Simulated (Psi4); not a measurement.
# NiCl₂: single-point calculation

System: NiCl₂, multiplicity 3, SMILES [Cl][Ni][Cl].
Method: CASSCF/LANL2DZ, ROHF (Psi4 1.11).

The run did not end well. The geometry comes from this level: GFN2-xTB.

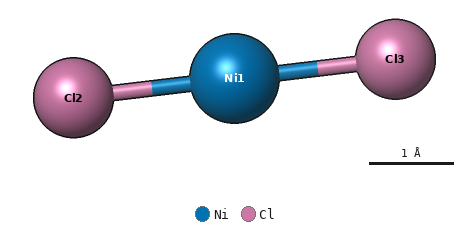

Fig. 1: The input geometry (ball-and-stick view, seen at an oblique angle; atoms are numbered from 1 in the order of the input). Sticks mark near contacts. Bond lengths as drawn: Cl–Ni 1.93 to 1.94 Å.

**What the run reported**

| quantity | value |
| --- | --- |
| outcome | not converged |
| hardware | 1 thread of Intel Xeon (Granite Rapids), 16 GiB of memory available, shared host |
| wall time | 15 s |
| peak memory | 0.22 GiB |

The run did not converge: “MCSCF: Iterations did not converge!” Its last values are not results. The record of the run, not the program, notes: active space taken by orbital order; may be a local solution.

**The input (input.in)**
```
memory 1.6 GB

molecule {
  0 3
  Ni    -0.00052912    -0.00030236     0.00054802
  Cl    -0.02845928    -0.03590480     3.65618541
  Cl     0.02898840     0.03620715    -3.65673343
  units au
  symmetry c1
}

set globals {
  reference       rohf
  scf_type        pk
  restricted_docc [12]
  mcscf_type      df
  mcscf_algorithm ts
  mcscf_maxiter   40
  active          [8]
  num_roots       2
  avg_states      [0, 1]
  nat_orbs        true
}

E = energy('casscf/LANL2DZ')
print_variables()
```

Launch command:
```bash
psi4 input.in input.out -n 1
```

**Log**
```
Psi4 1.11 release

   => Loading Basis Set <=

    Name: LANL2DZ
    Role: ORBITAL
    Keyword: BASIS

    !!!  WARNING: ECP capability is in beta. Please check occupations closely.  !!!

         ---------------------------------------------------------
                                   SCF
                             ROHF Reference
                        1 Threads,   1525 MiB Core
         ---------------------------------------------------------

  ==> Geometry <==

    Molecular point group: c1
    Full point group: Cs

    Geometry (in Bohr), charge = 0, multiplicity = 3:

       Center              X                  Y                   Z               Mass
    ------------   -----------------  -----------------  -----------------  -----------------
         NI           0.000499957834     0.000449598501    -0.000000000000    57.935342410000
         CL           0.042341275653     3.656127601124     0.000000000000    34.968852682000
         CL          -0.043169590741    -3.656872482386     0.000000000000    34.968852682000

  Running in c1 symmetry.

  Rotational constants: A = 2322508.88506  B =      0.06437  C =      0.06437 [cm^-1]
  Rotational constants: A = 69627064737.78488  B =   1929.80312  C =   1929.80306 [MHz]
  Nuclear repulsion =   75.613592712776068

  Charge       = 0
  Multiplicity = 3
  Electrons    = 32
  Nalpha       = 17
  Nbeta        = 15

  ==> Algorithm <==

  SCF Algorithm Type is PK.
  DIIS enabled.
  MOM disabled.
  Fractional occupation disabled.
  Guess Type is SAD.
  Energy threshold   = 1.00e-08
  Density threshold  = 1.00e-08
  Integral threshold = 1.00e-12

  ==> Primary Basis <==

  Basis Set: LANL2DZ
    Blend: LANL2DZ
    Number of shells: 16
    Number of basis functions: 40
    Number of Cartesian functions: 40
    Spherical Harmonics?: false
    Max angular momentum: 2

  Core potential: LANL2DZ
    Number of shells: 9
    Number of ECP primitives: 43
    Number of ECP core electrons: 30
    Max angular momentum: 2

  ==> Integral Setup <==

  Using in-core PK algorithm.
   Calculation information:
      Number of atoms:                   3
      Number of AO shells:              16
      Number of primitives:             30
      Number of atomic orbitals:        40
      Number of basis functions:        40

      Integral cutoff                 1.00e-12
      Number of threads:                 1

  Performing in-core PK
  Using 673220 doubles for integral storage.
  We computed 9316 shell quartets total.
  Whereas there are 9316 unique shell quartets.

  ==> DiskJK: Disk-Based J/K Matrices <==

    J tasked:                  Yes
    K tasked:                  Yes
    wK tasked:                  No
    Memory [MiB]:             1144
    Schwarz Cutoff:          1E-12

  Minimum eigenvalue in the overlap matrix is 6.2026345645E-03.
  Reciprocal condition number of the overlap matrix is 1.3992908630E-03.
    Using symmetric orthogonalization.

  ==> Pre-Iterations <==

  SCF Guess: Superposition of Atomic Densities via on-the-fly atomic UHF (no occupation information).

   -------------------------
    Irrep   Nso     Nmo
   -------------------------
     A         40      40
   -------------------------
    Total      40      40
   -------------------------

  ==> Iterations <==

                        Total Energy        Delta E     RMS |[F,P]|

   @ROHF iter SAD:  -195.14050052358178   -1.95141e+02   0.00000e+00
   @ROHF iter   1:  -197.22380396916745   -2.08330e+00   2.19703e-02 DIIS
   @ROHF iter   2:  -195.90932768165098    1.31448e+00   3.00065e-02 DIIS
   @ROHF iter   3:  -197.46522208057135   -1.55589e+00   1.64136e-02 DIIS
   @ROHF iter   4:  -197.65149462937600   -1.86273e-01   8.21853e-03 DIIS
   @ROHF iter   5:  -197.71345735388289   -6.19627e-02   3.34948e-03 DIIS
   @ROHF iter   6:  -197.72899712520396   -1.55398e-02   1.06835e-03 DIIS
   @ROHF iter   7:  -197.73297949052548   -3.98237e-03   5.92920e-04 DIIS
   @ROHF iter   8:  -197.73536741075768   -2.38792e-03   5.42503e-04 DIIS
   @ROHF iter   9:  -197.73944030662594   -4.07290e-03   4.39200e-04 DIIS
   @ROHF iter  10:  -197.74370411345714   -4.26381e-03   3.52763e-04 DIIS
   @ROHF iter  11:  -197.74423681663987   -5.32703e-04   2.77377e-04 DIIS
   @ROHF iter  12:  -197.74481808667488   -5.81270e-04   1.73337e-04 DIIS
   @ROHF iter  13:  -197.74501163086413   -1.93544e-04   4.17367e-05 DIIS
   @ROHF iter  14:  -197.74502223532974   -1.06045e-05   3.26943e-05 DIIS
   @ROHF iter  15:  -197.74502609074122   -3.85541e-06   1.00550e-05 DIIS
   @ROHF iter  16:  -197.74502642586739   -3.35126e-07   2.61529e-06 DIIS
   @ROHF iter  17:  -197.74502643506619   -9.19880e-09   1.64784e-06 DIIS
   @ROHF iter  18:  -197.74502644278775   -7.72155e-09   6.65932e-07 DIIS
   @ROHF iter  19:  -197.74502644427324   -1.48549e-09   3.82316e-07 DIIS
   @ROHF iter  20:  -197.74502644483377   -5.60533e-10   2.92215e-07 DIIS
   @ROHF iter  21:  -197.74502644535036   -5.16593e-10   2.63800e-07 DIIS
   @ROHF iter  22:  -197.74502644574969   -3.99325e-10   2.61010e-07 DIIS
   @ROHF iter  23:  -197.74502644623666   -4.86978e-10   2.56331e-07 DIIS
   @ROHF iter  24:  -197.74502644754190   -1.30524e-09   2.51808e-07 DIIS
   @ROHF iter  25:  -197.74502645170352   -4.16162e-09   2.34905e-07 DIIS
   @ROHF iter  26:  -197.74502646441650   -1.27130e-08   2.19432e-07 DIIS
   @ROHF iter  27:  -197.74502647000148   -5.58498e-09   1.22234e-07 DIIS
   @ROHF iter  28:  -197.74502647102534   -1.02386e-09   1.02584e-07 DIIS
   @ROHF iter  29:  -197.74502647116847   -1.43132e-10   8.77287e-08 DIIS
   @ROHF iter  30:  -197.74502647142103   -2.52555e-10   6.33682e-08 DIIS
   @ROHF iter  31:  -197.74502647153301   -1.11982e-10   3.24491e-08 DIIS
   @ROHF iter  32:  -197.74502647154608   -1.30740e-11   2.42411e-08 DIIS
   @ROHF iter  33:  -197.74502647155228   -6.19593e-12   1.74611e-08 DIIS
   @ROHF iter  34:  -197.74502647155416   -1.87583e-12   1.75416e-08 DIIS
   @ROHF iter  35:  -197.74502647155552   -1.36424e-12   1.52921e-08 DIIS
   @ROHF iter  36:  -197.74502647155660   -1.08002e-12   1.77863e-08 DIIS
   @ROHF iter  37:  -197.74502647155637    2.27374e-13   1.78826e-08 DIIS
   @ROHF iter  38:  -197.74502647155586    5.11591e-13   1.78340e-08 DIIS
   @ROHF iter  39:  -197.74502647155529    5.68434e-13   1.78249e-08 DIIS
   @ROHF iter  40:  -197.74502647155506    2.27374e-13   1.78314e-08 DIIS
   @ROHF iter  41:  -197.74502647155484    2.27374e-13   1.77638e-08 DIIS
   @ROHF iter  42:  -197.74502647155450    3.41061e-13   1.75091e-08 DIIS
   @ROHF iter  43:  -197.74502647155541   -9.09495e-13   1.72094e-08 DIIS
   @ROHF iter  44:  -197.74502647155472    6.82121e-13   1.71571e-08 DIIS
   @ROHF iter  45:  -197.74502647155273    1.98952e-12   1.72675e-08 DIIS
   @ROHF iter  46:  -197.74502647155859   -5.85487e-12   1.82761e-08 DIIS
   @ROHF iter  47:  -197.74502647154097    1.76215e-11   1.83446e-08 DIIS
   @ROHF iter  48:  -197.74502647155546   -1.44951e-11   1.83334e-08 DIIS
   @ROHF iter  49:  -197.74502647155944   -3.97904e-12   1.84808e-08 DIIS
   @ROHF iter  50:  -197.74502647155228    7.16227e-12   1.89461e-08 DIIS
   @ROHF iter  51:  -197.74502647156018   -7.90124e-12   1.83328e-08 DIIS
   @ROHF iter  52:  -197.74502647153165    2.85354e-11   1.88869e-08 DIIS
   @ROHF iter  53:  -197.74502647154006   -8.41283e-12   1.74531e-08 DIIS
   @ROHF iter  54:  -197.74502647155325   -1.31877e-11   1.88229e-08 DIIS
   @ROHF iter  55:  -197.74502647153096    2.22826e-11   1.69659e-08 DIIS
   @ROHF iter  56:  -197.74502647150021    3.07523e-11   1.71628e-08 DIIS
   @ROHF iter  57:  -197.74502647143939    6.08225e-11   1.16649e-08 DIIS
   @ROHF iter  58:  -197.74502647140966    2.97291e-11   9.10279e-09 DIIS
  Energy and wave function converged.

  ==> Post-Iterations <==

    Orbital Energies [Eh]
    ---------------------

    Doubly Occupied:

       1A     -5.053960     2A     -3.481431     3A     -3.468640
       4A     -3.465062     5A     -1.117876     6A     -1.079490
       7A     -0.838510     8A     -0.804972     9A     -0.804678
      10A     -0.550203    11A     -0.513405    12A     -0.496898
      13A     -0.490679    14A     -0.486751    15A     -0.463326

    Singly Occupied:

      16A     -0.348523    17A     -0.337988

    Virtual:

      18A      0.049757    19A      0.051086    20A      0.054144
      21A      0.082370    22A      0.135223    23A      0.137524
      24A      0.330846    25A      0.366448    26A      0.749893
      27A      0.773056    28A      0.790658    29A      0.827053
      30A      0.854277    31A      0.903045    32A      0.905936
      33A      0.989080    34A      0.989673    35A      1.011608
      36A      1.408481    37A      4.143912    38A      7.480307
      39A     10.793279    40A     28.966727

    Final Occupation by Irrep:
              A
    DOCC [    15 ]
    SOCC [     2 ]
    NA   [    17 ]
    NB   [    15 ]

  @ROHF Final Energy:  -197.74502647140966

   => Energetics <=

    Nuclear Repulsion Energy =             75.6135927127760681
    One-Electron Energy =                -498.7675164990711210
    Two-Electron Energy =                 225.4088973148853938
    Total Energy =                       -197.7450264714096875

Computation Completed

Properties will be evaluated at   0.000000,   0.000000,   0.000000 [a0]

Properties computed using the SCF density matrix

 Multipole Moments:

 ------------------------------------------------------------------------------------
     Multipole            Electronic (a.u.)      Nuclear  (a.u.)        Total (a.u.)
 ------------------------------------------------------------------------------------

 L = 1.  Multiply by 2.5417464519 to convert [e a0] to [Debye]
 Dipole X            :         -0.0021932            0.0032010            0.0010078
 Dipole Y            :         -0.0016606            0.0028786            0.0012180
 Dipole Z            :          0.0000008           -0.0000000            0.0000008
 Magnitude           :                                                    0.0015809

 ------------------------------------------------------------------------------------

	total time  =          0 seconds =       0.00 minutes
  Constructing Basis Sets for MCSCF...

   => Loading Basis Set <=

    Name: (LANL2DZ AUX)
    Role: JKFIT
    Keyword: DF_BASIS_SCF

         ---------------------------------------------------------
                Multi-Configurational Self-Consistent Field
                            (a 'D E T C I' module)

         ---------------------------------------------------------

Warning: iopen=0,opentype!=closed. Making iopen=1

   ==> Parameters <==

    EX LEVEL       =        8      H0 BLOCKSIZE  =     1000
    VAL EX LEVEL   =        0      H0 GUESS SIZE =     1000
    H0COUPLINGSIZE =        0      H0 COUPLING   =       NO
    MAXITER        =       12      NUM PRINT     =       20
    NUM ROOTS      =        2      ICORE         =        1
    PRINT LVL      =        1      FCI           =      YES
    R CONV         = 1.00e-07      MIXED         =      YES
    E CONV         = 1.00e-06      MIXED4        =      YES
    R4S            =       NO      REPL OTF      =       NO
    DIAG METHOD    =      SEM      FOLLOW ROOT   =        0
    PRECONDITIONER = DAVIDSON      UPDATE        = DAVIDSON
    S              =   1.0000      Ms0           =       NO
    GUESS VECTOR   =  H0BLOCK      OPENTYPE      = HIGHSPIN
    COLLAPSE SIZE  =        1      HD AVG        = EVANGELISTI
    MAX NUM VECS   =       26      REF SYM       =     AUTO
    IOPEN        =      YES

    EX ALLOW       =  1  1  1  1  1  1  1  1
    STATE AVERAGE  =  0(0.50)  1(0.50)

   ==> CI Orbital and Space information <==

   ------------------------------------
               Space    Total     A
   ------------------------------------
                 Nso       40    40
                 Nmo       40    40
               Ndocc       15    15
               Nsocc        2     2
   ------------------------------------
               MCSCF Spaces
   ------------------------------------
         Frozen DOCC        0     0
     Restricted DOCC       12    12
              Active        8     8
     Restricted UOCC       20    20
         Frozen UOCC        0     0
   ------------------------------------

   ==> Setting up CI strings <==

    There are 56 alpha and 56 beta strings
    The CI space requires 3136 (3.14E+03) determinants and 1 blocks

   ==> Setting up DF-MCSCF integrals <==

  Using in-core PK algorithm.
   Calculation information:
      Number of atoms:                   3
      Number of AO shells:              16
      Number of primitives:             30
      Number of atomic orbitals:        40
      Number of basis functions:        40

      Integral cutoff                 1.00e-12
      Number of threads:                 1

  Performing in-core PK
  Using 673220 doubles for integral storage.
  We computed 9316 shell quartets total.
  Whereas there are 9316 unique shell quartets.

  ==> DiskJK: Disk-Based J/K Matrices <==

    J tasked:                  Yes
    K tasked:                  Yes
    wK tasked:                  No
    Memory [MiB]:             1220
    Schwarz Cutoff:          1E-12

  DFHelper Memory: AOs need 0.013 GiB; user supplied 1.192 GiB.
  SCF_SUBTYPE=INCORE selected. In-core MEM_DF algorithm will be used.
  Using in-core AOs.

   ==> Starting DF-MCSCF iterations <==

           Iter         Total Energy       Delta E   Orb RMS    CI RMS  NCI NORB
   @DF-MCSCF  1:   -197.617550383089    1.2748e-01  1.62e-02  0.00e+00   12    1  Initial CI
      Warning! Maxstep = 1.19, scaling to 0.50
   @DF-MCSCF  2:   -197.645586959136   -2.8037e-02  9.86e-03  0.00e+00   12    1  TS
   @DF-MCSCF  3:   -197.670214954889   -2.4628e-02  4.60e-03  0.00e+00   12    1  TS
   @DF-MCSCF  4:   -197.689319984496   -1.9105e-02  4.87e-03  0.00e+00   12    1  TS, DIIS
   @DF-MCSCF  5:   -197.732025176142   -4.2705e-02  1.01e-02  0.00e+00   12    1  TS, DIIS
   @DF-MCSCF  6:   -197.727900318704    4.1249e-03  1.10e-02  4.73e-06    9    1  TS, DIIS
   @DF-MCSCF  7:   -197.747138489787   -1.9238e-02  5.20e-03  5.89e-06   12    1  TS, DIIS
   @DF-MCSCF  8:   -197.751850279899   -4.7118e-03  3.52e-03  3.90e-06   11    1  TS, DIIS
   @DF-MCSCF  9:   -197.754251702012   -2.4014e-03  2.48e-03  1.74e-06   11    1  TS, DIIS
   @DF-MCSCF 10:   -197.755512909827   -1.2612e-03  1.63e-03  1.40e-06   11    1  TS, DIIS
   @DF-MCSCF 11:   -197.757264270399   -1.7514e-03  7.78e-04  9.47e-07   12    1  TS, DIIS
   @DF-MCSCF 12:   -197.757584058928   -3.1979e-04  4.68e-04  5.49e-07   11    1  TS, DIIS
   @DF-MCSCF 13:   -197.757703490749   -1.1943e-04  3.67e-04  2.69e-07   11    1  TS, DIIS
   @DF-MCSCF 14:   -197.757794943357   -9.1453e-05  2.29e-04  3.24e-07   11    1  TS, DIIS
   @DF-MCSCF 15:   -197.757930667750   -1.3572e-04  1.54e-04  2.11e-07   12    1  TS, DIIS
   @DF-MCSCF 16:   -197.757999125696   -6.8458e-05  1.55e-04  1.12e-07   12    1  TS, DIIS
   @DF-MCSCF 17:   -197.758058242787   -5.9117e-05  1.43e-04  9.42e-08   12    1  TS, DIIS
   @DF-MCSCF 18:   -197.758141991220   -8.3748e-05  1.49e-04  1.32e-07   12    1  TS, DIIS
   @DF-MCSCF 19:   -197.758237628446   -9.5637e-05  1.58e-04  1.38e-07   12    1  TS, DIIS
   @DF-MCSCF 20:   -197.758285675655   -4.8047e-05  1.61e-04  6.90e-08   12    1  TS, DIIS
   @DF-MCSCF 21:   -197.757986473487    2.9920e-04  1.38e-04  0.00e+00   12    1  TS, DIIS
   @DF-MCSCF 22:   -197.757792056171    1.9442e-04  1.19e-04  0.00e+00   12    1  TS, DIIS
   @DF-MCSCF 23:   -197.757791584089    4.7208e-07  1.15e-04  6.93e-08   10    1  TS, DIIS
   @DF-MCSCF 24:   -197.757726820525    6.4764e-05  1.02e-04  0.00e+00   12    1  TS, DIIS
   @DF-MCSCF 25:   -197.757662249069    6.4571e-05  8.95e-05  0.00e+00   12    1  TS, DIIS
   @DF-MCSCF 26:   -197.757635653182    2.6596e-05  8.26e-05  0.00e+00   12    1  TS, DIIS
   @DF-MCSCF 27:   -197.757642966672   -7.3135e-06  7.97e-05  0.00e+00   12    1  TS, DIIS
   @DF-MCSCF 28:   -197.757662803106   -1.9836e-05  7.89e-05  0.00e+00   12    1  TS, DIIS
   @DF-MCSCF 29:   -197.757685191498   -2.2388e-05  7.74e-05  0.00e+00   12    1  TS, DIIS
   @DF-MCSCF 30:   -197.757707875557   -2.2684e-05  7.65e-05  0.00e+00   12    1  TS, DIIS
   @DF-MCSCF 31:   -197.757718263548   -1.0388e-05  7.58e-05  5.05e-08   12    1  TS, DIIS
   @DF-MCSCF 32:   -197.757725097483   -6.8339e-06  7.47e-05  2.76e-08   12    1  TS, DIIS
   @DF-MCSCF 33:   -197.757734585181   -9.4877e-06  7.41e-05  3.21e-08   12    1  TS, DIIS
   @DF-MCSCF 34:   -197.757734996179   -4.1100e-07  7.41e-05  5.49e-08    9    1  TS, DIIS
   @DF-MCSCF 35:   -197.757736238327   -1.2421e-06  7.43e-05  4.11e-08   11    1  TS, DIIS
   @DF-MCSCF 36:   -197.757735276313    9.6201e-07  7.51e-05  5.14e-08   12    1  TS, DIIS
   @DF-MCSCF 37:   -197.757732093343    3.1830e-06  7.58e-05  0.00e+00   12    1  TS, DIIS
   @DF-MCSCF 38:   -197.757750585402   -1.8492e-05  7.53e-05  5.07e-08   12    1  TS, DIIS
   @DF-MCSCF 39:   -197.757759193394   -8.6080e-06  7.53e-05  3.42e-08   12    1  TS, DIIS
   @DF-MCSCF 40:   -197.757779823953   -2.0631e-05  7.49e-05  0.00e+00   12    1  TS, DIIS
   @DF-MCSCF Final Energy: -197.757779823953058

psi4.driver.p4util.exceptions.PsiException: MCSCF: Iterations did not converge!

Printing out the relevant lines from the Psithon --> Python processed input file:
    core.set_global_option("MCSCF_MAXITER", 40)
    core.set_global_option("ACTIVE", [8])
    core.set_global_option("NUM_ROOTS", 2)
    core.set_global_option("AVG_STATES", [0, 1])
    core.set_global_option("NAT_ORBS", "true")
--> E = energy('casscf/LANL2DZ')
    print_variables()

!--------------------------------------!
!                                      !
!  MCSCF: Iterations did not converge! !
!                                      !
!--------------------------------------!

    Psi4 run time: 0:00:13.68
```
